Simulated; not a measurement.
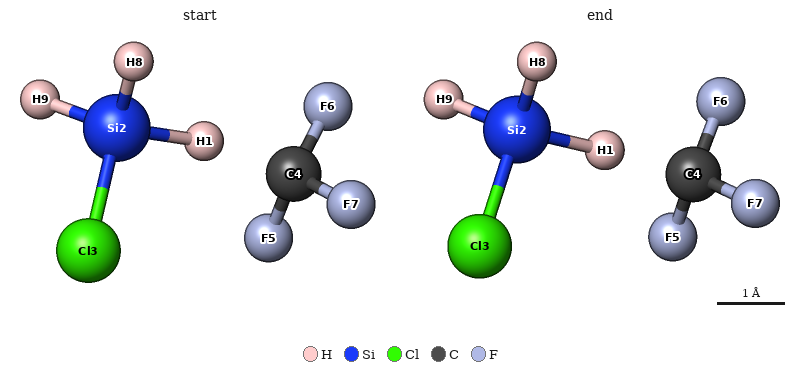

The structure of CH3ClF3Si (multiplicity 2) before (left) and after (right) a saddle-point search, at one scale.

Style: ball-and-stick. Shown at a tilt.

The reaction that was planned forms H1–C4 and breaks H1–Si2 (atoms numbered from 1 in input order).

Computed with UKS PBE0-D4/def2-TZVP.

The input:
```yaml
crystal:
  periodic: [false, false, false]
  atoms:
    - {symbol: H, position_ang: [0.009003, 0.017550, 0.235817]}
    - {symbol: Si, position_ang: [0.652482, -1.431270, 0.096720]}
    - {symbol: Cl, position_ang: [0.697373, -1.869981, -1.922204]}
    - {symbol: C, position_ang: [-0.676193, 1.512586, 0.078519]}
    - {symbol: F, position_ang: [-1.837579, 1.350136, -0.516779]}
    - {symbol: F, position_ang: [-0.834113, 2.064396, 1.262816]}
    - {symbol: F, position_ang: [0.130742, 2.235810, -0.666948]}
    - {symbol: H, position_ang: [2.044042, -1.435960, 0.631412]}
    - {symbol: H, position_ang: [-0.185857, -2.443267, 0.800646]}
basis:
  gaussian: {orbitals: def2-TZVP}
magnetization: {spin_polarized: true, initial_magnetization: 1}
hamiltonian: {xc: pbe0, dispersion: d4}
saddle:
  f_tol: 0.01
  max_steps: 150
  mode_guess:
    - [-0.3309, 0.7220, -0.0972]
    - [-0.0487, 0.1086, 0.0022]
    - [-0.0188, 0.0411, 0.0139]
    - [0.1649, -0.3606, 0.0264]
    - [0.1119, -0.1983, 0.0268]
    - [0.1065, -0.2401, -0.0016]
    - [0.0781, -0.2124, 0.0312]
    - [-0.0328, 0.0690, -0.0012]
    - [-0.0301, 0.0707, -0.0004]
```

### What changed between the two?

The largest move after the best rigid fit is that of Cl3, 0.17 Å. Largest moves by element: Cl 0.17 Å, F 0.14 Å, H 0.14 Å, Si 0.03 Å, C 0.01 Å. Among the contacts that change: H1–C4 1.652 → 1.621 Å, Si2–Cl3 2.067 → 2.051 Å, H1–Si2 1.591 → 1.601 Å, Si2–H8 1.491 → 1.483 Å. The search converged after 15 steps with a largest force component of 0.0047 eV/Å and a curvature of −4.56 eV/Å² along the mode that it followed.

The run behind this (9 atoms in its input) needed 85 s (wall time) on one NVIDIA H100 GPU, with 2 threads (processor not recorded). The GPU was shared, so the time is rough. The program was a development build.
